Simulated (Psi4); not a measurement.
# Property calculation, with input and output: C2HF3Ti

C2HF3Ti, SMILES C#[C][Ti]([F])([F])[F], computed with PBE0/def2-TZVPP, RKS, dispersion D4 (Psi4 1.11).

The geometry was optimised with PBE0/def2-TZVP.

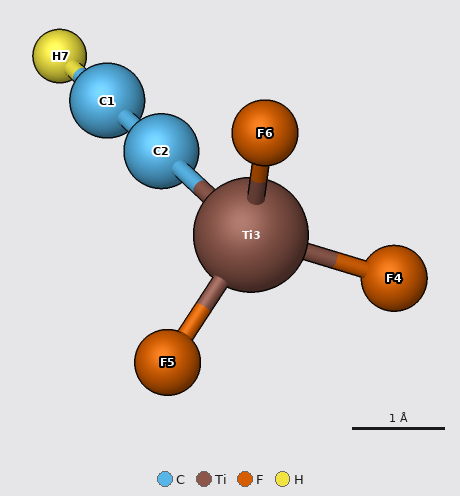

The input geometry (ball-and-stick view, seen at a tilt; atoms are numbered from 1 in the order of the input). Sticks mark near contacts. Bond lengths as drawn: C–C 1.21 Å, C–H 1.07 Å, C–Ti 2.01 Å and F–Ti 1.74 Å.

**Input (input.in)**
```
memory 3.3 GB

molecule m {
  C      0.034956    -1.549634     1.404507
  C      0.026168    -0.658225     0.580996
  Ti     0.011449     0.816386    -0.780853
  F     -1.228560     0.479078    -1.952183
  F      1.568974     0.874469    -1.552198
  F     -0.318411     2.315620     0.036093
  H      0.042558    -2.333822     2.128797
  symmetry c1
}

set globals {
  scf_type df
  dft_radial_points 99
  dft_spherical_points 590
}

E, wfn = energy("pbe0-d4/def2-TZVPP", return_wfn=True)
oeprop(wfn, "DIPOLE", "MULLIKEN_CHARGES", "LOWDIN_CHARGES", "WIBERG_LOWDIN_INDICES", title="PBE0-D4")
```

Command:
```bash
psi4 -i input.in -o input.out -n 2
```

**The program's output**
```
Psi4 1.11 release

   => Loading Basis Set <=

    Name: DEF2-TZVPP
    Role: ORBITAL
    Keyword: BASIS

   => PBE0-D4(BJ,EEQ)ATM: Empirical Dispersion <=

        a1 =       0.400856
        a2 =       5.029288
       alp =      16.000000
        s6 =       1.000000
        s8 =       1.200655
        s9 =       1.000000
        ga =       3.000000
        gc =       2.000000
        wf =       6.000000

         ---------------------------------------------------------
                                   SCF
                              RKS Reference
                        2 Threads,   3147 MiB Core
         ---------------------------------------------------------

  ==> Geometry <==

    Molecular point group: c1
    Full point group: C1

    Geometry (in Angstrom), charge = 0, multiplicity = 1:

       Center              X                  Y                   Z               Mass
    ------------   -----------------  -----------------  -----------------  -----------------
         C            0.021540503501    -2.165296555379     1.999814085992    12.000000000000
         C            0.012752503501    -1.273887555379     1.176303085992    12.000000000000
         TI          -0.001966496499     0.200723444621    -0.185545914008    47.947941980000
         F           -1.241975496499    -0.136584555379    -1.356875914008    18.998403162730
         F            1.555558503501     0.258806444621    -0.956890914008    18.998403162730
         F           -0.331826496499     1.699957444621     0.631400085992    18.998403162730
         H            0.029142503501    -2.949484555379     2.724104085992     1.007825032230

  Running in c1 symmetry.

  Rotational constants: A =      0.10883  B =      0.06098  C =      0.06093 [cm^-1]
  Rotational constants: A =   3262.77965  B =   1828.02458  C =   1826.61637 [MHz]
  Nuclear repulsion =  356.817400224627249

  Charge       = 0
  Multiplicity = 1
  Electrons    = 62
  Nalpha       = 31
  Nbeta        = 31

  ==> Algorithm <==

  SCF Algorithm Type is DF.
  DIIS enabled.
  MOM disabled.
  Fractional occupation disabled.
  Guess Type is SAD.
  Energy threshold   = 1.00e-06
  Density threshold  = 1.00e-06
  Integral threshold = 1.00e-12

  ==> Primary Basis <==

  Basis Set: DEF2-TZVPP
    Blend: DEF2-TZVPP
    Number of shells: 79
    Number of basis functions: 233
    Number of Cartesian functions: 275
    Spherical Harmonics?: true
    Max angular momentum: 4

  ==> DFT Potential <==

   => LibXC <=

    Version 7.1.2

   => Composite Functional: PBE0-D4BJEEQATM <=

    PBE0-d4bjeeqatm Hyb-GGA Exchange-Correlation Functional

    Deriv               =              1
    GGA                 =           TRUE
    Meta                =          FALSE

    Exchange Hybrid     =           TRUE
    MP2 Hybrid          =          FALSE

   => Exchange Functionals <=

    0.7500   Perdew, Burke & Ernzerhof

   => Exact (HF) Exchange <=

    0.2500               HF

   => Correlation Functionals <=

    1.0000   Perdew, Burke & Ernzerhof

   => LibXC Density Thresholds  <==

    XC_HYB_GGA_XC_PBEH:  1.00E-15

   => Molecular Quadrature <=

    Radial Scheme          =       TREUTLER
    Pruning Scheme         =           NONE
    Nuclear Scheme         =       TREUTLER

    Blocking Scheme        =         OCTREE
    BS radius alpha        =              1
    Pruning alpha          =              1
    Radial Points          =             99
    Spherical Points       =            590
    Total Points           =         393167
    Total Blocks           =           2884
    Max Points             =            256
    Max Functions          =            211
    Weights Tolerance      =       1.00E-15

   => Loading Basis Set <=

    Name: (DEF2-TZVPP AUX)
    Role: JKFIT
    Keyword: DF_BASIS_SCF

  ==> Integral Setup <==

  DFHelper Memory: AOs need 0.264 GiB; user supplied 0.666 GiB.
  SCF_SUBTYPE=INCORE selected. In-core MEM_DF algorithm will be used.
  Using in-core AOs.

  ==> MemDFJK: Density-Fitted J/K Matrices <==

    J tasked:                   Yes
    K tasked:                   Yes
    wK tasked:                   No
    Memory [MiB]:               681
    Algorithm:                 Core
    Schwarz Cutoff:           1E-12
    Mask sparsity (%):       8.8674
    Fitting Condition:        1E-10

   => Auxiliary Basis Set <=

  Basis Set: (DEF2-TZVPP AUX)
    Blend: DEF2-UNIVERSAL-JKFIT
    Number of shells: 189
    Number of basis functions: 663
    Number of Cartesian functions: 854
    Spherical Harmonics?: true
    Max angular momentum: 6

  Cached 100.0% of DFT collocation blocks in 1.639 [GiB].

  Minimum eigenvalue in the overlap matrix is 2.2745299203E-05.
  Reciprocal condition number of the overlap matrix is 3.5700358782E-06.
    Using symmetric orthogonalization.

  ==> Pre-Iterations <==

  SCF Guess: Superposition of Atomic Densities via on-the-fly atomic UHF (no occupation information).

   -------------------------
    Irrep   Nso     Nmo
   -------------------------
     A        233     233
   -------------------------
    Total     233     233
   -------------------------

  ==> Iterations <==

                           Total Energy        Delta E     RMS |[F,P]|

   @DF-RKS iter SAD: -1224.02926772142882   -1.22403e+03   0.00000e+00
   @DF-RKS iter   1: -1225.08441593008479   -1.05515e+00   4.70561e-03 DIIS/ADIIS
   @DF-RKS iter   2: -1214.87378417831746    1.02106e+01   2.37081e-02 DIIS/ADIIS
   @DF-RKS iter   3: -1225.17993347887204   -1.03061e+01   4.34041e-03 DIIS/ADIIS
   @DF-RKS iter   4: -1225.43547952905828   -2.55546e-01   1.93288e-03 DIIS/ADIIS
   @DF-RKS iter   5: -1225.54993151023245   -1.14452e-01   3.52234e-04 DIIS/ADIIS
   @DF-RKS iter   6: -1225.55201085322938   -2.07934e-03   1.95087e-04 DIIS/ADIIS
   @DF-RKS iter   7: -1225.55288641199922   -8.75559e-04   4.17156e-05 DIIS
   @DF-RKS iter   8: -1225.55292937696186   -4.29650e-05   5.23846e-06 DIIS
   @DF-RKS iter   9: -1225.55293020265026   -8.25688e-07   1.60274e-06 DIIS
   @DF-RKS iter  10: -1225.55293027311836   -7.04681e-08   3.66076e-07 DIIS
  Energy and wave function converged.

  ==> Post-Iterations <==

   Electrons on quadrature grid:
      Ntotal   =   62.0000014263 ; deviation = 1.426e-06

    Orbital Energies [Eh]
    ---------------------

    Doubly Occupied:

       1A   -179.232379     2A    -24.789337     3A    -24.789259
       4A    -24.789256     5A    -20.127667     6A    -16.806814
       7A    -16.806809     8A    -16.806145     9A    -10.261164
      10A    -10.234450    11A     -2.529481    12A     -1.638982
      13A     -1.638954    14A     -1.622808    15A     -1.210957
      16A     -1.197687    17A     -1.197598    18A     -0.790406
      19A     -0.579929    20A     -0.509226    21A     -0.509163
      22A     -0.498407    23A     -0.488455    24A     -0.488381
      25A     -0.474202    26A     -0.461149    27A     -0.461133
      28A     -0.452127    29A     -0.421486    30A     -0.328447
      31A     -0.328425

    Virtual:

      32A     -0.119624    33A     -0.119534    34A     -0.068545
      35A     -0.064471    36A     -0.064376    37A      0.006508
      38A      0.036113    39A      0.036157    40A      0.068697
      41A      0.079982    42A      0.086650    43A      0.086710
      44A      0.124794    45A      0.128706    46A      0.128770
      47A      0.132462    48A      0.132490    49A      0.178806
      50A      0.242435    51A      0.283134    52A      0.283157
      53A      0.336676    54A      0.374750    55A      0.375070
      56A      0.376741    57A      0.379154    58A      0.414700
      59A      0.414745    60A      0.497807    61A      0.497897
      62A      0.524532    63A      0.548573    64A      0.548849
      65A      0.557310    66A      0.592519    67A      0.606986
      68A      0.607069    69A      0.619743    70A      0.660182
      71A      0.660286    72A      0.683300    73A      0.690511
      74A      0.690842    75A      0.740089    76A      0.748934
      77A      0.749199    78A      0.784882    79A      0.785161
      80A      0.871474    81A      0.875319    82A      0.879059
      83A      0.879424    84A      0.959149    85A      0.959540
      86A      1.027778    87A      1.048246    88A      1.048944
      89A      1.099213    90A      1.137821    91A      1.207306
      92A      1.227274    93A      1.227319    94A      1.265847
      95A      1.335796    96A      1.335890    97A      1.383759
      98A      1.384000    99A      1.391233   100A      1.448736
     101A      1.448753   102A      1.495892   103A      1.538172
     104A      1.538432   105A      1.667492   106A      1.743274
     107A      1.743418   108A      1.765651   109A      1.821324
     110A      1.821578   111A      1.834511   112A      1.846771
     113A      1.948297   114A      1.948366   115A      2.004365
     116A      2.004544   117A      2.071921   118A      2.126523
     119A      2.127323   120A      2.224529   121A      2.225653
     122A      2.252105   123A      2.273163   124A      2.352246
     125A      2.354163   126A      2.370490   127A      2.505276
     128A      2.521009   129A      2.521033   130A      2.521820
     131A      2.523763   132A      2.650307   133A      2.689517
     134A      2.689641   135A      2.784188   136A      2.784245
     137A      2.807046   138A      2.881403   139A      2.889481
     140A      2.890596   141A      2.890646   142A      2.897946
     143A      2.910420   144A      2.910561   145A      2.921237
     146A      2.921917   147A      2.945381   148A      2.971861
     149A      3.012983   150A      3.027075   151A      3.057998
     152A      3.058066   153A      3.063277   154A      3.063341
     155A      3.083037   156A      3.083649   157A      3.102801
     158A      3.115338   159A      3.115404   160A      3.208408
     161A      3.208576   162A      3.253842   163A      3.320907
     164A      3.321038   165A      3.370952   166A      3.436257
     167A      3.437463   168A      3.512672   169A      3.540234
     170A      3.541724   171A      3.657624   172A      3.681660
     173A      3.682330   174A      3.837140   175A      3.922063
     176A      3.956168   177A      3.956918   178A      4.023364
     179A      4.023441   180A      4.027041   181A      4.027318
     182A      4.372961   183A      4.444874   184A      4.492486
     185A      4.492954   186A      4.732726   187A      4.774926
     188A      4.774957   189A      5.246071   190A      5.246126
     191A      5.705508   192A      5.896380   193A      6.853481
     194A      6.855399   195A      6.855434   196A      6.859481
     197A      6.859506   198A      6.867153   199A      6.867330
     200A      6.899769   201A      6.900039   202A      6.903167
     203A      6.904260   204A      6.904538   205A      6.999904
     206A      7.000324   207A      7.015315   208A      7.015732
     209A      7.025567   210A      7.043393   211A      7.143208
     212A      7.193282   213A      7.193571   214A      8.283052
     215A      8.324037   216A      8.324398   217A      8.347968
     218A      8.348337   219A      8.354467   220A      8.619732
     221A      8.620035   222A      8.665371   223A      8.709507
     224A      8.709725   225A      8.754994   226A      8.817157
     227A      8.992204   228A      8.992341   229A     22.967846
     230A     23.339220   231A     57.045990   232A     57.113236
     233A     57.114153

    Final Occupation by Irrep:
              A
    DOCC [    31 ]
    NA   [    31 ]
    NB   [    31 ]

  @DF-RKS Final Energy: -1225.55293027311836

   => Energetics <=

    Nuclear Repulsion Energy =            356.8174002246272494
    One-Electron Energy =               -2394.7211704449455283
    Two-Electron Energy =                 875.9568074320154665
    DFT Exchange-Correlation Energy =     -63.6014328206720165
    Empirical Dispersion Energy =          -0.0045346641436750
    VV10 Nonlocal Energy =                  0.0000000000000000
    Total Energy =                      -1225.5529302731183634

Computation Completed

Properties will be evaluated at   0.000000,   0.000000,   0.000000 [a0]

Properties computed using the SCF density matrix

 Multipole Moments:

 ------------------------------------------------------------------------------------
     Multipole            Electronic (a.u.)      Nuclear  (a.u.)        Total (a.u.)
 ------------------------------------------------------------------------------------

 L = 1.  Multiply by 2.5417464519 to convert [e a0] to [Debye]
 Dipole X            :         -0.0470877            0.0518658            0.0047782
 Dipole Y            :          4.7225366           -5.2327640           -0.5102274
 Dipole Z            :         -4.3617900            4.8329676            0.4711776
 Magnitude           :                                                    0.6945236

 ------------------------------------------------------------------------------------

	total time  =         20 seconds =       0.33 minutes

Properties will be evaluated at   0.000000,   0.000000,   0.000000 [a0]

Properties computed using the PBE0-D4 density matrix

 Multipole Moments:

 ------------------------------------------------------------------------------------
     Multipole            Electronic (a.u.)      Nuclear  (a.u.)        Total (a.u.)
 ------------------------------------------------------------------------------------

 L = 1.  Multiply by 2.5417464519 to convert [e a0] to [Debye]
 Dipole X            :         -0.0470877            0.0518658            0.0047782
 Dipole Y            :          4.7225366           -5.2327640           -0.5102274
 Dipole Z            :         -4.3617900            4.8329676            0.4711776
 Magnitude           :                                                    0.6945236

 ------------------------------------------------------------------------------------
  Mulliken Charges: (a.u.)
   Center  Symbol    Alpha    Beta     Spin     Total
       1     C     3.10887  3.10887  0.00000 -0.21774
       2     C     3.14342  3.14342  0.00000 -0.28684
       3    TI    10.35117 10.35117  0.00000  1.29767
       4     F     4.66599  4.66599  0.00000 -0.33198
       5     F     4.66601  4.66601  0.00000 -0.33203
       6     F     4.66597  4.66597  0.00000 -0.33194
       7     H     0.39857  0.39857  0.00000  0.20286

   Total alpha = 31.00000, Total beta = 31.00000, Total charge =  0.00000

  Lowdin Charges: (a.u.)
   Center  Symbol    Alpha    Beta     Spin     Total
       1     C     2.95580  2.95580  0.00000  0.08840
       2     C     3.04615  3.04615  0.00000 -0.09231
       3    TI    11.13881 11.13881  0.00000 -0.27763
       4     F     4.45249  4.45249  0.00000  0.09501
       5     F     4.45262  4.45262  0.00000  0.09476
       6     F     4.45252  4.45252  0.00000  0.09496
       7     H     0.50160  0.50160  0.00000 -0.00320

  Total alpha = 31.00000, Total beta = 31.00000, Total charge =  0.00000

  Wiberg Bond Indices using Orthogonal Lowdin Orbitals:

  Irrep: 1 Size: 7 x 7

                 1                   2                   3                   4                   5

    1     0.00000000000000     2.84019012846027     0.41064047383219     0.01124775575163     0.01125987510974
    2     2.84019012846027     0.00000000000000     1.23721034628503     0.03864832791783     0.03867251448995
    3     0.41064047383219     1.23721034628503     0.00000000000000     1.92099022793333     1.92048457121675
    4     0.01124775575163     0.03864832791783     1.92099022793333     0.00000000000000     0.02949588217895
    5     0.01125987510974     0.03867251448995     1.92048457121675     0.02949588217895     0.00000000000000
    6     0.01130998104998     0.03880037395625     1.92072578106447     0.02943612891370     0.02939157449667
    7     1.00392126885206     0.19910243896207     0.02844523549288     0.00088853482710     0.00088926485814

                 6                   7

    1     0.01130998104998     1.00392126885206
    2     0.03880037395625     0.19910243896207
    3     1.92072578106447     0.02844523549288
    4     0.02943612891370     0.00088853482710
    5     0.02939157449667     0.00088926485814
    6     0.00000000000000     0.00089241059245
    7     0.00089241059245     0.00000000000000

  Atomic Valences:

 #  #
 Irrep: 1
      1:    4.288569483055872
      2:    4.392624130071400
      3:    7.438496635824641
      4:    2.030706857522537
      5:    2.030193682350204
      6:    2.030556250073513
      7:    1.234139153584701

    Psi4 run time: 0:00:20.60
```

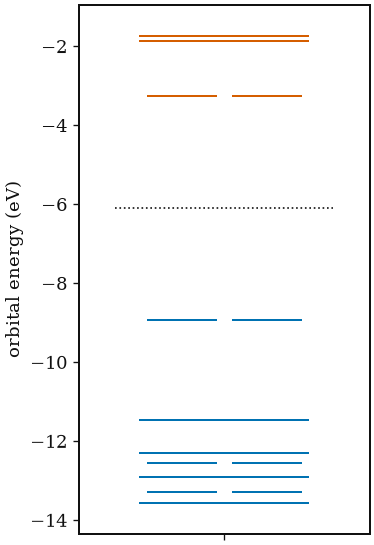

Orbital energies near the frontier; the dotted line parts filled from empty levels, and levels within 0.02 eV of each other stand side by side. Highest filled −8.94 eV, lowest empty −3.26 eV, 5.68 eV apart.

**Summary**

```csv
quantity,value
outcome,converged
total energy,−1225.552930 hartree
dispersion energy,−0.004535 hartree
basis functions,233
HOMO,−8.94 eV
LUMO,−3.26 eV
dipole moment,1.77 D
hardware,"2 threads of Intel Xeon @ 2.50GHz (Skylake/Cascade Lake), 176 GiB of memory available, shared host"
wall time,23 s (CPU time 66 s)
peak memory,2.2 GiB
```
